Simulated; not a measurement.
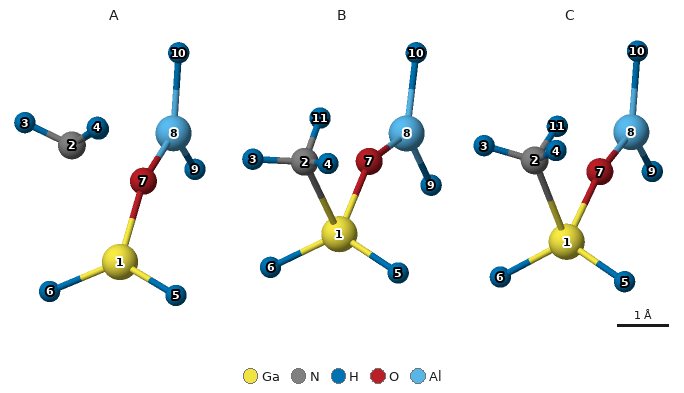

3 geometries from one relaxation of GaAlNH$_{7}$O, in shuffled order. The picture is a ball-and-stick view, seen from a free direction.

The run was meant to prepare an end point of a later path (reaction) calculation, from a guessed geometry; whether the relaxed structure still is that end point isn't judged here.

Theory: RKS PBE/def2-SVP. (no spin polarisation; force threshold 0.03 eV/Å; at most 50 steps)

> Order the frames from highest to lowest energy.

A, C, B. They are steps 0, 3, 12, at +0.705 eV, +0.083 eV relative to the last. The energy falls by 0.705 eV in 11 accepted moves (12 points after the start). Largest force component: 0.7 eV/Å at the start, 0.028 eV/Å at the end. The line search rejected the trial step at point 9 of the run, counted from 0. The largest moves after the best rigid fit, 0.72 Å, are those of H3 and H4. By element the largest moves are H 0.72 Å, Ga 0.63 Å, O 0.39 Å, N 0.36 Å, Al 0.20 Å. Among the contacts that change: Ga1–N2 3.110 → 2.154 Å, Ga1–O7 1.805 → 1.854 Å, N2–H11 1.045 → 1.033 Å, Ga1–H5 1.573 → 1.585 Å. New bonds form, among them: Ga1–N2 (3.11 → 2.15 Å). Bond angles that change, for instance: H5–Ga1–H6 129.7° → 125.5°, Ga1–O7–Al8 151.2° → 148.2°. Cost: 34 s on 2 threads of Arm Neoverse V1, on a shared host, peak memory 0.15 GiB.

Limits of the set-up: the start holds two separate molecules, 2.2 Å apart at their closest, whose relative position is a soft coordinate and is computed without a dispersion correction.
